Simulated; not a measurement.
# ZrTlS2: a trial structure relaxed, part 3 of 3

Aim: relax ZrTlS2 from this start, random cell with space group Pmmn (No. 59), and see where it ends.

DFT PBE, scalar-relativistic, plane waves, PAW. Earlier steps stand in the parts before.

### Step 4. The relaxation

The input, input.yaml:

```yaml
crystal:
  lattice:
    - [3.5784641722, 0.0, 0.0]
    - [0.0, 6.4648146753, 0.0]
    - [0.0, 0.0, 8.8546127578]
  atoms:
    - { symbol: Zr, position: [0.0, 0.0, 0.0550086852] }
    - { symbol: Zr, position: [0.5, 0.5, 0.9449913148] }
    - { symbol: Tl, position: [0.5, 0.5, 0.4735612254] }
    - { symbol: Tl, position: [0.0, 0.0, 0.5264387746] }
    - { symbol: S, position: [0.0, 0.256738427, 0.8312926177] }
    - { symbol: S, position: [0.0, 0.743261573, 0.8312926177] }
    - { symbol: S, position: [0.5, 0.243261573, 0.1687073823] }
    - { symbol: S, position: [0.5, 0.756738427, 0.1687073823] }
basis:
  ecutwfc: 420
kpoints:
  mp_grid: { grid: [10, 6, 4] }
hamiltonian:
  xc: pbe
scf:
  occupations: { method: gaussian, width: 0.1 }
output:
  forces: true
  stress: true
  eigenvalues: true
  write_density: true
  write_potential: true
  elf: true
  volumetric_format: npy
relax:
  adjacent_minimum: "off"
  f_tol: 0.01
  max_steps: 80
  cell: { stress_tol: 0.05 }
```

The run is started by

```bash
$ dft run input.yaml --threads 1 --pin off --max-ram 2560MiB --backend cpu --events-out ev --progress --plain --runs-dir out
```

The log of the run:

```text
Warning: RAYON_NUM_THREADS=1 ignored (pool sized by the plan → 1); use --threads N
Engine: dft, aarch64-unknown-linux-gnu
Pseudopotentials: kind: paw
Pseudopotential: Zr, paw, valence charge 12, recommended cutoff 420 eV (normal), Zr.paw
Pseudopotential: Tl, paw, valence charge 13, recommended cutoff 420 eV (normal), Tl.paw
Pseudopotential: S, paw, valence charge 6, recommended cutoff 420 eV (normal), S.paw
Functional definition: PBE
  parameter kappa = 0.804
  parameter beta = 0.06672455060314922
  exchange = pbe_x(kappa = kappa, mu = beta*pi^2/3)
  correlation = pbe_c(beta = beta)
Crystal: 8 atoms, lattice volume = 204.844 Å³
Basis set: ecut = 420 eV, 3947 PW (Γ), exchange–correlation on 48×90×120 points (8 copies of the dense FFT grid, shifted against one another)
Bands: 45, of which v1, the nominal top of the filled ones, is band 37 counted from 1 (36 counted from 0)
Symmetry: 8 space group operations
Space group: Pmmn (ITA 59), of the structure as read, at distance tolerance 5.9e-5 Å
k-points: 72 of 240
Non-local potential: Zr, projectors of the file, l = 0: 3, l = 1: 2, l = 2: 2, l = 3: 2
Non-local potential: Tl, projectors of the file, l = 0: 2, l = 1: 2, l = 2: 2, l = 3: 1
Non-local potential: S, projectors of the file, l = 0: 2, l = 1: 2, l = 2: 2
PAW form: soft (Blöchl's): semilocal exchange-correlation on the pseudo side does not see the compensation charge
PAW one-centre angular grid: Zr, 590 points (default); XC on 64 Gauss nodes
PAW one-centre angular grid: Tl, 590 points (default); XC on 64 Gauss nodes
PAW one-centre angular grid: S, 110 points (default); XC on 64 Gauss nodes
Initial density: superposition of atomic densities (neutral atoms: chi_scale 0, normalization atom), corrected by the library's trained network
Initial wavefunctions: pseudopotential atomic-orbital guess
Functional: x = pbe(κ = 0.804, μ = 0.2195149727645171), c = pbe(β = 0.06672455060314922)
SCF iter   1: F=—  HF=-34873.136550 eV  |F-HF|=—  |Δ(HF+E_count)|=         —  Δρ=3.44e-3  dr2=4.47e-2  ethr=1.77e-3  ⟨swp⟩=6.1  Hψ=13120  notcnv=0
preconditioner: auto → Kerker (q_TF=auto, 2.302 Å⁻¹)  [metal: Δε(μ)=0.011 eV  Ē_g=9.395 eV  σ=0.100 eV  W_gap=0.06  n_scr=44 (ndim 8)  ℏωp=19.8 eV  f_vac=0.009  D(μ)=3.93/eV (n_scr^D=16)]
SCF iter   2: F=—  HF=-34873.136970 eV  |F-HF|=—  |Δ(HF+E_count)|=   4.20e-4  Δρ=2.00e-3  dr2=1.19e-2  ethr=6.04e-5  ⟨swp⟩=1.0  Hψ=3816  notcnv=0  defer=1
SCF iter   3: F=—  HF=-34873.139013 eV  |F-HF|=—  |Δ(HF+E_count)|=   2.04e-3  Δρ=4.95e-4  dr2=1.58e-3  ethr=1.61e-5  ⟨swp⟩=2.6  Hψ=5706  notcnv=0  defer=1
SCF iter   4: F=—  HF=-34873.139105 eV  |F-HF|=—  |Δ(HF+E_count)|=   9.16e-5  Δρ=1.77e-4  dr2=1.14e-4  ethr=2.14e-6  ⟨swp⟩=1.8  Hψ=3260  notcnv=0  defer=1
SCF iter   5: F=—  HF=-34873.139149 eV  |F-HF|=—  |Δ(HF+E_count)|=   4.42e-5  Δρ=4.96e-5  dr2=7.93e-6  ethr=1.54e-7  ⟨swp⟩=2.0  Hψ=4190  notcnv=0  defer=1
SCF iter   6: F=—  HF=-34873.139351 eV  |F-HF|=—  |Δ(HF+E_count)|=   2.02e-4  Δρ=1.38e-5  dr2=8.18e-7  ethr=1.07e-8  ⟨swp⟩=2.0  Hψ=4292  notcnv=0  defer=1
SCF iter   7: F=—  HF=-34873.139351 eV  |F-HF|=—  |Δ(HF+E_count)|=   3.10e-7  Δρ=4.20e-6  dr2=1.08e-7  ethr=1.35e-10  ⟨swp⟩=13.4  Hψ=23064  notcnv=0
SCF iter   8: F=-34873.139351 eV  HF=-34873.139351 eV  |F-HF|=1.53e-9  |Δ(HF+E_count)|=   1.99e-8  Δρ=1.58e-6  dr2=1.55e-8  ethr=1.35e-10  ⟨swp⟩=7.5  Hψ=19339  notcnv=0
SCF 1 converged in 8 iterations: F = -34873.139351 eV  dr2 = 1.55e-8
relax step   1: F+E_penalty+E_count = -34873.13935149 eV  Δ(F+E_penalty+E_count) = +0.000e0 eV  max|allowed force component| = 2.626e-2 eV/Å  Δτ_max = 0.0000 Å  P = -0.069 GPa  Ω = 204.844 Å³  (8 SCF iters, dr2 threshold 1.00e-7 eV, accepted)
Crystal: 8 atoms, lattice volume = 204.653 Å³
Basis set: ecut = 420 eV, 3975 PW (Γ), exchange–correlation on 48×90×120 points (8 copies of the dense FFT grid, shifted against one another)
Initial density: handed on by an earlier stage of this run
Initial wavefunctions: those handed on with the density
iter 1 solved again at ethr=1.13e-6 eV; its pass at ethr=3.10e-3 eV (dr2=8.36e-4 eV) is discarded
SCF iter   1: F=—  HF=-34873.139909 eV  |F-HF|=—  |Δ(HF+E_count)|=         —  Δρ=4.30e-4  dr2=7.56e-4  ethr=1.13e-6  ⟨swp⟩=2.2  Hψ=14914  notcnv=0
preconditioner: auto → Kerker (q_TF=auto, 2.303 Å⁻¹)  [metal: Δε(μ)=0.006 eV  Ē_g=9.387 eV  σ=0.100 eV  W_gap=0.04  n_scr=44 (ndim 8)  ℏωp=19.8 eV  f_vac=0.009  D(μ)=3.78/eV (n_scr^D=16)]
SCF iter   2: F=—  HF=-34873.139820 eV  |F-HF|=—  |Δ(HF+E_count)|=   8.89e-5  Δρ=2.27e-4  dr2=1.60e-4  ethr=1.02e-6  ⟨swp⟩=1.8  Hψ=3538  notcnv=0
SCF iter   3: F=—  HF=-34873.139982 eV  |F-HF|=—  |Δ(HF+E_count)|=   1.63e-4  Δρ=7.30e-5  dr2=2.93e-5  ethr=2.16e-7  ⟨swp⟩=2.0  Hψ=4085  notcnv=0
SCF iter   4: F=—  HF=-34873.139979 eV  |F-HF|=—  |Δ(HF+E_count)|=   3.76e-6  Δρ=2.57e-5  dr2=3.05e-6  ethr=3.96e-8  ⟨swp⟩=2.0  Hψ=4182  notcnv=0
SCF iter   5: F=—  HF=-34873.139979 eV  |F-HF|=—  |Δ(HF+E_count)|=   1.46e-7  Δρ=8.81e-6  dr2=2.37e-7  ethr=4.12e-9  ⟨swp⟩=2.0  Hψ=5391  notcnv=0
SCF iter   6: F=-34873.139979 eV  HF=-34873.139979 eV  |F-HF|=1.80e-8  |Δ(HF+E_count)|=   1.04e-7  Δρ=2.30e-6  dr2=1.94e-8  ethr=2.39e-10  ⟨swp⟩=8.5  Hψ=20297  notcnv=0
SCF 2 converged in 6 iterations: F = -34873.139979 eV  dr2 = 1.94e-8
relax step   2: F+E_penalty+E_count = -34873.13997898 eV  Δ(F+E_penalty+E_count) = -6.275e-4 eV  max|allowed force component| = 2.591e-2 eV/Å  Δτ_max = 0.0051 Å  P = +0.077 GPa  Ω = 204.653 Å³  energy of the carried Pulay correction = +2.716e-5 eV  (6 SCF iters, dr2 threshold 1.77e-7 eV, accepted)
Crystal: 8 atoms, lattice volume = 205.398 Å³
Basis set: ecut = 420 eV, 3987 PW (Γ), exchange–correlation on 48×90×120 points (8 copies of the dense FFT grid, shifted against one another)
iter 1 solved again at ethr=5.15e-6 eV; its pass at ethr=3.10e-3 eV (dr2=3.81e-3 eV) is discarded
SCF iter   1: F=—  HF=-34873.141183 eV  |F-HF|=—  |Δ(HF+E_count)|=         —  Δρ=5.49e-4  dr2=3.85e-3  ethr=5.15e-6  ⟨swp⟩=2.4  Hψ=14154  notcnv=0
preconditioner: auto → Kerker (q_TF=auto, 2.301 Å⁻¹)  [metal: Δε(μ)=0.027 eV  Ē_g=9.386 eV  σ=0.100 eV  W_gap=0.15  n_scr=44 (ndim 8)  ℏωp=19.7 eV  f_vac=0.009  D(μ)=3.76/eV (n_scr^D=16)]
SCF iter   2: F=—  HF=-34873.140911 eV  |F-HF|=—  |Δ(HF+E_count)|=   2.72e-4  Δρ=2.75e-4  dr2=9.16e-4  ethr=5.15e-6  ⟨swp⟩=1.0  Hψ=3240  notcnv=0
SCF iter   3: F=—  HF=-34873.140818 eV  |F-HF|=—  |Δ(HF+E_count)|=   9.31e-5  Δρ=1.17e-4  dr2=1.91e-4  ethr=1.24e-6  ⟨swp⟩=1.3  Hψ=3315  notcnv=0
SCF iter   4: F=—  HF=-34873.140797 eV  |F-HF|=—  |Δ(HF+E_count)|=   2.04e-5  Δρ=4.92e-5  dr2=1.57e-5  ethr=2.58e-7  ⟨swp⟩=2.0  Hψ=3963  notcnv=0
SCF iter   5: F=—  HF=-34873.140997 eV  |F-HF|=—  |Δ(HF+E_count)|=   2.00e-4  Δρ=2.34e-5  dr2=1.33e-6  ethr=2.13e-8  ⟨swp⟩=2.0  Hψ=5702  notcnv=0
SCF iter   6: F=—  HF=-34873.140997 eV  |F-HF|=—  |Δ(HF+E_count)|=   1.43e-7  Δρ=6.35e-6  dr2=2.12e-7  ethr=1.80e-9  ⟨swp⟩=2.0  Hψ=4335  notcnv=0
SCF iter   7: F=-34873.140997 eV  HF=-34873.140997 eV  |F-HF|=4.44e-9  |Δ(HF+E_count)|=   2.90e-8  Δρ=1.96e-6  dr2=2.08e-8  ethr=1.27e-10  ⟨swp⟩=8.9  Hψ=20600  notcnv=0
SCF 3 converged in 7 iterations: F = -34873.140997 eV  dr2 = 2.08e-8
relax step   3: F+E_penalty+E_count = -34873.14099726 eV  Δ(F+E_penalty+E_count) = -1.018e-3 eV  max|allowed force component| = 1.213e-2 eV/Å  Δτ_max = 0.0187 Å  P = -0.004 GPa  Ω = 205.398 Å³  energy of the carried Pulay correction = -7.876e-5 eV  (7 SCF iters, dr2 threshold 9.43e-8 eV, accepted)
Crystal: 8 atoms, lattice volume = 205.290 Å³
iter 1 solved again at ethr=4.85e-8 eV; its pass at ethr=3.10e-3 eV (dr2=3.59e-5 eV) is discarded
SCF iter   1: F=—  HF=-34873.140901 eV  |F-HF|=—  |Δ(HF+E_count)|=         —  Δρ=1.15e-4  dr2=3.95e-5  ethr=4.85e-8  ⟨swp⟩=2.8  Hψ=14721  notcnv=0
preconditioner: auto → Kerker (q_TF=auto, 2.302 Å⁻¹)  [metal: Δε(μ)=0.012 eV  Ē_g=9.380 eV  σ=0.100 eV  W_gap=0.07  n_scr=44 (ndim 8)  ℏωp=19.7 eV  f_vac=0.009  D(μ)=3.72/eV (n_scr^D=16)]
SCF iter   2: F=—  HF=-34873.141092 eV  |F-HF|=—  |Δ(HF+E_count)|=   1.92e-4  Δρ=6.10e-5  dr2=1.17e-5  ethr=4.85e-8  ⟨swp⟩=2.4  Hψ=4598  notcnv=0
SCF iter   3: F=—  HF=-34873.141091 eV  |F-HF|=—  |Δ(HF+E_count)|=   1.65e-6  Δρ=1.28e-5  dr2=8.08e-7  ethr=1.58e-8  ⟨swp⟩=2.2  Hψ=4788  notcnv=0
SCF iter   4: F=—  HF=-34873.141093 eV  |F-HF|=—  |Δ(HF+E_count)|=   1.80e-6  Δρ=5.02e-6  dr2=1.85e-7  ethr=1.09e-9  ⟨swp⟩=2.3  Hψ=4851  notcnv=0
SCF iter   5: F=—  HF=-34873.141093 eV  |F-HF|=—  |Δ(HF+E_count)|=   2.06e-8  Δρ=2.64e-6  dr2=4.05e-8  ethr=2.50e-10  ⟨swp⟩=2.0  Hψ=4421  notcnv=0
SCF iter   6: F=-34873.141093 eV  HF=-34873.141093 eV  |F-HF|=2.38e-9  |Δ(HF+E_count)|=   1.35e-8  Δρ=8.77e-7  dr2=3.42e-9  ethr=1.24e-11  ⟨swp⟩=7.4  Hψ=17696  notcnv=0
SCF 4 converged in 6 iterations: F = -34873.141093 eV  dr2 = 3.42e-9
relax step   4: F+E_penalty+E_count = -34873.14109258 eV  Δ(F+E_penalty+E_count) = -9.532e-5 eV  max|allowed force component| = 1.772e-3 eV/Å  Δτ_max = 0.0048 Å  P = -0.012 GPa  Ω = 205.290 Å³  energy of the carried Pulay correction = -6.331e-5 eV  (6 SCF iters, dr2 threshold 9.19e-9 eV, accepted)
Initial wavefunctions: pseudopotential atomic-orbital guess (no wavefunctions were taken with the density)
iter 1 solved again at ethr=3.22e-8 eV; its pass at ethr=3.10e-3 eV (dr2=2.39e-5 eV) is discarded
SCF iter   1: F=—  HF=-34873.140957 eV  |F-HF|=—  |Δ(HF+E_count)|=         —  Δρ=7.66e-6  dr2=1.49e-8  ethr=3.22e-8  ⟨swp⟩=3.1  Hψ=22660  notcnv=0
preconditioner: auto → Kerker (q_TF=auto, 2.302 Å⁻¹)  [metal: Δε(μ)=0.011 eV  Ē_g=9.381 eV  σ=0.100 eV  W_gap=0.06  n_scr=44 (ndim 8)  ℏωp=19.7 eV  f_vac=0.009  D(μ)=3.72/eV (n_scr^D=16)]
SCF iter   2: F=—  HF=-34873.141156 eV  |F-HF|=—  |Δ(HF+E_count)|=   1.99e-4  Δρ=3.94e-6  dr2=5.04e-9  ethr=2.01e-11  ⟨swp⟩=2.2  Hψ=5975  notcnv=0
SCF iter   3: F=—  HF=-34873.141156 eV  |F-HF|=—  |Δ(HF+E_count)|=   2.40e-7  Δρ=6.31e-7  dr2=1.15e-9  ethr=6.81e-12  ⟨swp⟩=2.0  Hψ=5018  notcnv=0
SCF iter   4: F=—  HF=-34873.141156 eV  |F-HF|=—  |Δ(HF+E_count)|=   2.13e-9  Δρ=2.71e-7  dr2=4.12e-10  ethr=1.56e-12  ⟨swp⟩=2.0  Hψ=4206  notcnv=0
SCF iter   5: F=—  HF=-34873.141156 eV  |F-HF|=—  |Δ(HF+E_count)|=  3.06e-10  Δρ=1.32e-7  dr2=1.04e-10  ethr=1.00e-12  ⟨swp⟩=2.0  Hψ=3985  notcnv=0
SCF iter   6: F=-34873.141156 eV  HF=-34873.141156 eV  |F-HF|=7.28e-12  |Δ(HF+E_count)|=  1.16e-10  Δρ=5.27e-8  dr2=5.30e-12  ethr=1.00e-12  ⟨swp⟩=6.8  Hψ=15293  notcnv=0
SCF 5 converged in 6 iterations: F = -34873.141156 eV  dr2 = 5.30e-12
relax step   5: F+E_penalty+E_count = -34873.14115603 eV  Δ(F+E_penalty+E_count) = -6.344e-5 eV  max|allowed force component| = 1.754e-3 eV/Å  Δτ_max = 0.0000 Å  P = -0.012 GPa  Ω = 205.290 Å³  stress off target by 1.48e-2 GPa  SCF on the basis re-selected at this cell (its energy is not comparable with the rows above)  (6 SCF iters)
basis re-selected at this cell: Δ(F+E_penalty+E_count) = -6.344e-5 eV, ΔP = +0.000 GPa vs the last step (what re-selecting the basis moved, of the pressure what is left beyond the Pulay correction that the steps carried, after the strain that the cell walked since its last selection, with what the two solves' SCF thresholds leave and, on support functions, any second-order correction that the steps lacked; it is no measure of the basis error at this ecutwfc). This SCF's stress stands 1.48e-2 GPa from its target on what of the cell is left free (relax.cell.stress_tol is 5.00e-2 GPa) and its largest allowed force component is 1.75e-3 eV/Å (relax.f_tol is 1.00e-2 eV/Å): within both
SCF converged after 6 iterations
Free energy (F): -34873.141156 eV
Harris-Foulkes:  -34873.141156 eV  (|F-HF|=7.28e-12)
Internal energy: -34873.122538 eV  (E = F + TS)
E sigma→0 (E₀):  -34873.131847 eV
Entropy (-TS):   -0.018618 eV (-2.327 meV/atom)
Fermi energy:    8.482777 eV
--- Per-component energies (eV) ---
  E_band       = -356.341395
  E_kinetic    = 1759.661983
  E_local      = -4451.780569  (includes V_loc(G=0)·N_el)
  E_nonlocal   = 905.785945
  E_hartree    = 1584.775160
  E_xc         = -1175.008817
  E_vxc        = -1017.712881  (∫ρ·V_xc dr)
  E_paw        = -28634.851855  (= ΣΔE_a)
  E_vpaw       = -721.846312  (= ΣTr[D̂ρ^β])
  E_aug_tail   = 0.000123  (compensation charges beyond the density's cutoff)
  E_ewald      = -4861.704508
  E_smearing   = -0.018618  (= −TS)
  E_closure    = -0.000000  (closes the sum)
  Σ components = -34873.141156   (vs F -34873.141156, Δ=0.00e0)
--- Forces (eV/Å), atoms counted from 1 ---
  atom   1  Zr     0.00000000     0.00000000     0.00173475
  atom   2  Zr     0.00000000     0.00000000    -0.00173475
  atom   3  Tl     0.00000000     0.00000000     0.00175427
  atom   4  Tl     0.00000000     0.00000000    -0.00175427
  atom   5  S     -0.00000000     0.00086103     0.00022274
  atom   6  S      0.00000000    -0.00086103     0.00022274
  atom   7  S      0.00000000    -0.00086103    -0.00022274
  atom   8  S      0.00000000     0.00086103    -0.00022274
  max |Σ_I F_I| component: 7.81e-18 eV/Å
--- Stress (GPa, compression-positive) ---
       -0.007367       0.000000       0.000000
        0.000000      -0.014816       0.000000
        0.000000       0.000000      -0.012752
  P = ⅓ Tr σ = -0.0116 GPa (-0.116 kbar)
--- Band table (eV; the first three rows and the last of 72) ---
  k-point 0: bands = ["-41.3562", "-41.3442", "-19.5255", "-19.4330", "-19.4042", "-19.3347", "-19.3280", "-19.2933", "-5.5641", "-4.7191", "-4.2314", "-4.1457", "-3.3872", "-3.3155", "-3.2710", "-3.2006", "-3.1798", "-3.1064", "-3.1026", "-3.0956", "-3.0700", "-2.9700", "0.5736", "2.1200", "3.2417", "3.6493", "4.0335", "4.0530", "4.3765", "4.8041", "5.6301", "5.9346", "6.0854", "6.2430", "6.3051", "7.3288", "8.0407", "8.2948", "8.4731", "9.1133", "9.4873", "10.7427", "11.1124", "11.4452", "11.4457"]
  k-point 1: bands = ["-41.3562", "-41.3442", "-19.5255", "-19.4330", "-19.4042", "-19.3347", "-19.3280", "-19.2933", "-5.5542", "-4.7361", "-4.2190", "-4.1581", "-3.3889", "-3.3111", "-3.2710", "-3.2006", "-3.1808", "-3.1067", "-3.1027", "-3.0956", "-3.0700", "-2.9700", "0.6474", "2.1957", "2.8927", "3.5764", "3.8463", "4.1414", "4.8038", "4.9111", "5.6030", "5.6232", "6.0939", "6.2436", "6.4638", "7.3300", "8.1906", "8.3242", "8.6725", "9.2106", "9.4852", "10.3698", "11.0859", "11.1491", "11.4461"]
  k-point 2: bands = ["-41.3562", "-41.3442", "-19.5255", "-19.4330", "-19.4042", "-19.3347", "-19.3280", "-19.2933", "-5.5439", "-4.7534", "-4.1922", "-4.1848", "-3.3904", "-3.3070", "-3.2710", "-3.2006", "-3.1818", "-3.1071", "-3.1028", "-3.0956", "-3.0700", "-2.9700", "0.7298", "2.4108", "2.4762", "3.3649", "3.9532", "4.2544", "4.8034", "5.2068", "5.3418", "5.6166", "6.1022", "6.2441", "6.5323", "7.3332", "8.3369", "8.5830", "8.6938", "9.3112", "9.4832", "10.0943", "10.6073", "11.1956", "11.4465"]
  k-point 71: bands = ["-41.3373", "-41.3373", "-19.5546", "-19.5546", "-19.3920", "-19.3920", "-19.3711", "-19.3711", "-4.4153", "-4.4153", "-4.3248", "-4.3248", "-3.3625", "-3.3625", "-3.2240", "-3.2240", "-3.1302", "-3.1302", "-3.0714", "-3.0714", "-2.9442", "-2.9442", "2.7567", "2.7567", "3.7891", "3.7891", "4.0993", "4.0993", "4.2807", "4.2807", "4.6800", "4.6800", "5.3777", "5.3777", "5.9147", "5.9147", "7.5137", "7.5137", "9.5955", "9.5955", "9.8083", "9.8083", "11.1965", "11.1965", "11.4524"]
--- Relaxed structure (4 steps of the walk, 4 accepted, 1 SCFs on fresh bases) ---
  F+E_penalty+E_count = -34873.14115603 eV   max|allowed force component| = 1.754e-3 eV/Å   (the final SCF, on the basis selected at the relaxed cell)
  cell:  # Å, volume = 205.2895 Å³
    - [3.579832139745446, 0.0, 0.0]
    - [0.0, 6.4466490144627375, 0.0]
    - [0.0, 0.0, 8.895494124326287]
  atoms:
    - { symbol: Zr, position: [2.2389967063101595e-35, -8.385407988785014e-21, 0.0544717292139697] }
    - { symbol: Zr, position: [0.5, 0.49999999999999994, 0.9455282707860301] }
    - { symbol: Tl, position: [0.5, 0.49999999999999994, 0.47678884641153163] }
    - { symbol: Tl, position: [-4.5200402991237965e-36, -8.385407988784999e-21, 0.5232111535884683] }
    - { symbol: S, position: [-1.1247542139680144e-35, 0.2568853206494243, 0.8319517063570275] }
    - { symbol: S, position: [1.902621614282342e-35, 0.7431146793505755, 0.8319517063570275] }
    - { symbol: S, position: [0.5, 0.24311467935057562, 0.16804829364297236] }
    - { symbol: S, position: [0.5, 0.7568853206494243, 0.16804829364297236] }
```

Wall time 4.7 min (1 thread of Arm Neoverse V1, shared host); peak memory 0.75 GiB.

The steps of the relaxation:

| step | E - E(step 1) (eV/cell) | largest force component (eV/Å) | pressure (GPa) | volume (Å³) |
| --- | --- | --- | --- | --- |
| 1 | 0.0000 | 0.0263 | -0.07 | 204.84 |
| 2 | -0.0006 | 0.0259 | 0.08 | 204.65 |
| 3 | -0.0016 | 0.0121 | 0.00 | 205.40 |
| 4 | -0.0017 | 0.0018 | -0.01 | 205.29 |
| 5 | -0.0018 | 0.0018 | -0.01 | 205.29 |

Step 1 is the start. Step 5 repeats the geometry before it on a plane-wave basis chosen anew for that cell, so its energy need not be comparable with the rows above.

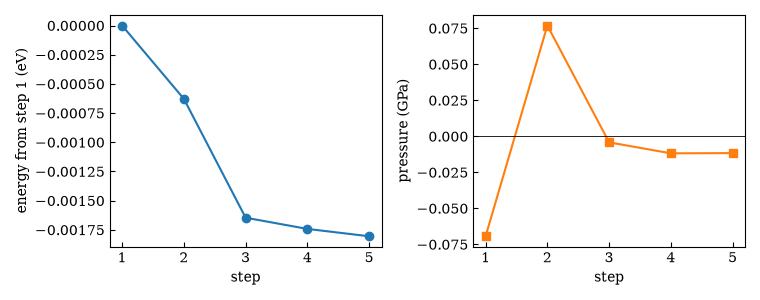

Energy and pressure along the relaxation.

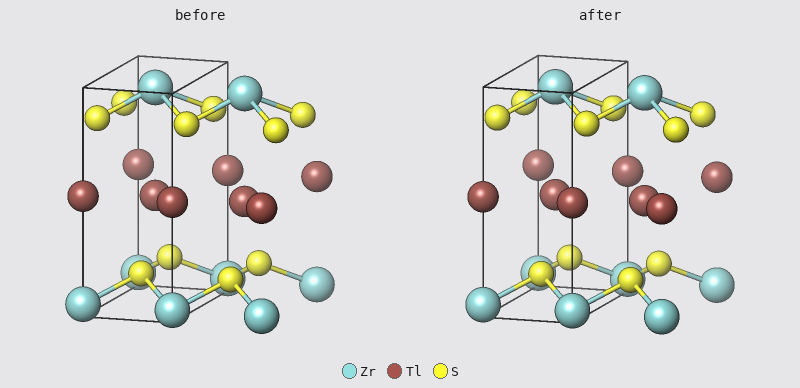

The structure before (left) and after (right) the relaxation, drawn at the same scale. The change is too small to see at this scale.

|  | before | after | change |
| --- | --- | --- | --- |
| a (Å) | 3.578 | 3.580 | 0.0 % |
| b (Å) | 6.465 | 6.447 | -0.3 % |
| c (Å) | 8.855 | 8.895 | +0.5 % |
| volume (Å³/atom) | 25.61 | 25.66 | +0.2 % |
| shortest distance (Å) | 2.584 | 2.581 | -0.1 % |
| space group (0.01 Å) | Pmmn | Pmmn | same |

Forces and stress were held to the start's 8 operations: a distortion of lower symmetry was not tested.

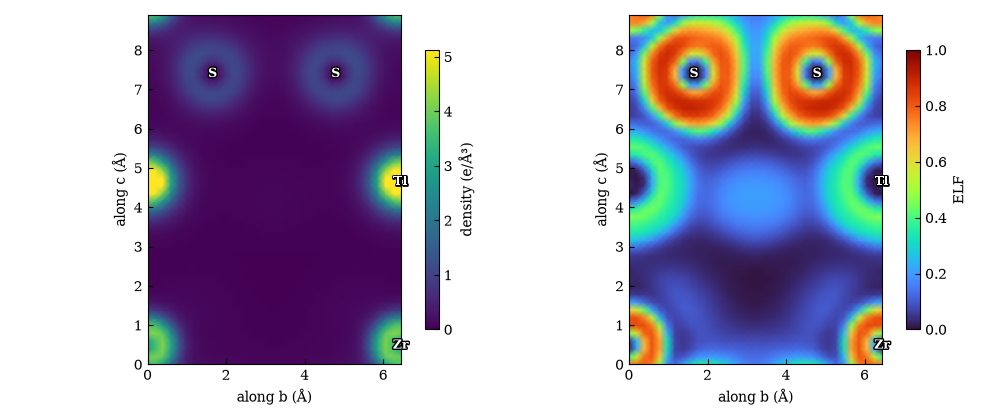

Density (left) and ELF (right) in a lattice plane of the grid's cell (edges 6.45 and 8.90 Å, at 0.000 of the third edge), which holds Zr and Tl and S. Only atoms in the plane are labelled; the density scale stops at 5.12 e/Å³. Both are smooth fields of the valence electrons: close to the nuclei they are not physical.

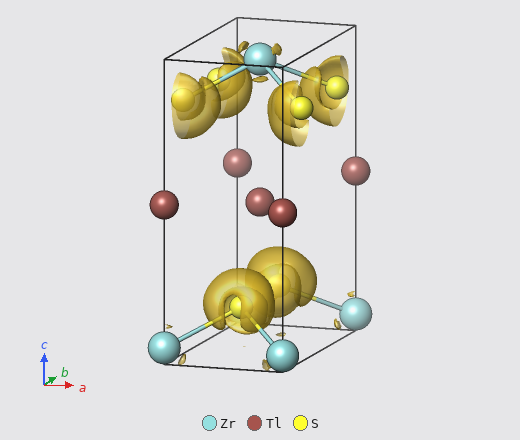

Surface of ELF = 0.83, drawn in one cell.

Maxima of ELF outside the ion cores: 0.90 in the shell around S, 0.9 Å from S; 0.89 on the S–Zr line, 0.8 Å from S; 0.89 beside S, off the lines to its neighbours, 0.9 Å from S.

### Step 5. Results

This closing draws on all 3 parts. Changes of volume or cell count from the first structure of part 1.

Formation energies count from the elements, computed with the same settings in runs not shown here.

```
                          quantity                                                                      value
                              cell  a = 3.580 Å, b = 6.447 Å, c = 8.895 Å, α = 90.00°, β = 90.00°, γ = 90.00°
                       space group                                                              Pmmn (No. 59)
                            volume                                                              25.66 Å³/atom
                   gap on the mesh                                                               none (metal)
formation energy from the elements                                                             -1.115 eV/atom
```

What this shows: The space group stayed Pmmn, and from the first guess the volume went from 25.61 to 25.66 Å³/atom. With -1.12 eV/atom it lies under the elements, which doesn't yet make it stable against other compounds of them. The runs treat Tl without spin-orbit coupling.
